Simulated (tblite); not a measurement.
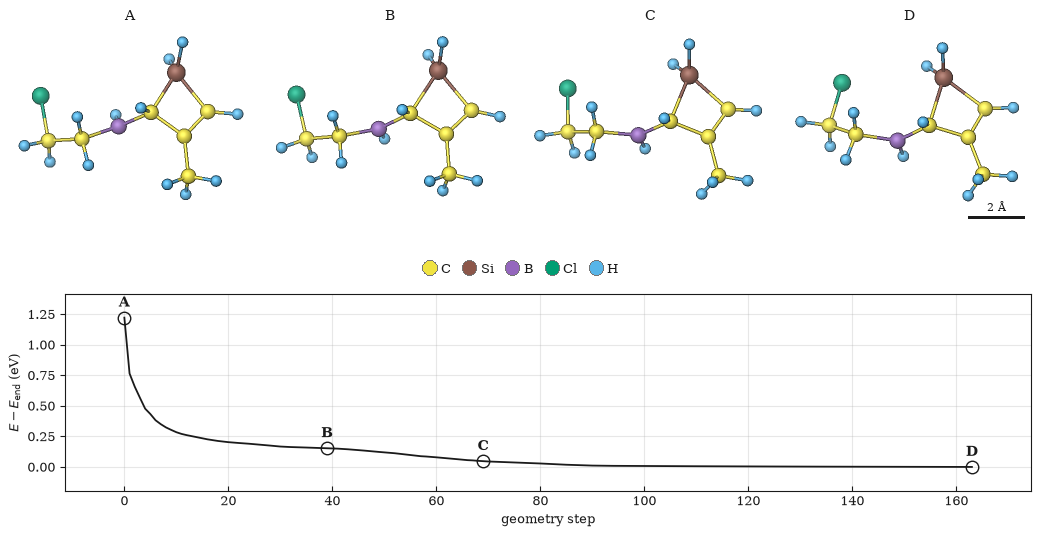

Frames of a relaxation of C$_{6}$H$_{12}$BClSi, marked on the history of the run. The picture is a ball-and-stick view, seen at a tilt.

Computed with GFN2-xTB geometry optimisation, gas phase (tblite). 

Question: Describe the path.

Answer: The atom that moves furthest after the best rigid fit is an H atom (1.59 Å). Largest moves by element: H 1.59 Å, Cl 0.96 Å, B 0.63 Å, C 0.58 Å, Si 0.49 Å. Among the contacts that change: C–Si 1.810 → 1.983 Å, B–C 1.598 → 1.526 Å, C–Si 1.816 → 1.874 Å, C–H 1.127 → 1.091 Å. Bond angles that change, for instance: C–C–C 97.4° → 106.2°, Si–C–B 115.1° → 106.7°, B–C–H 104.2° → 112.1°. Among other motions, torsion angles change about C–C by about 30°. The energy falls by 1.222 eV in 163 geometry steps. From step 0 to 39: an H atom moves most (0.94 Å), energy −1.069 eV. From step 39 to 69: an H atom moves most (0.87 Å), energy −0.106 eV. From step 69 to 163: the Cl atom moves most (0.55 Å), energy −0.047 eV.

```csv
step,"E − E(0), eV"
0,0.0000
1,-0.4572
2,-0.5651
3,-0.6562
4,-0.7449
5,-0.7888
6,-0.8398
7,-0.8716
8,-0.8983
9,-0.9185
10,-0.9376
18,-1.0091
26,-1.0390
34,-1.0619
42,-1.0744
50,-1.1024
58,-1.1362
66,-1.1662
74,-1.1824
82,-1.1980
91,-1.2113
99,-1.2141
107,-1.2155
115,-1.2165
123,-1.2177
131,-1.2189
139,-1.2196
147,-1.2201
155,-1.2211
163,-1.2218
```

Time and hardware: the GFN2-xTB geometry optimisation behind this (21 atoms in its input) took 2.9 s on one thread of Arm Neoverse N1, with a peak memory of 0.18 GiB. The host was shared, so the time is rough.
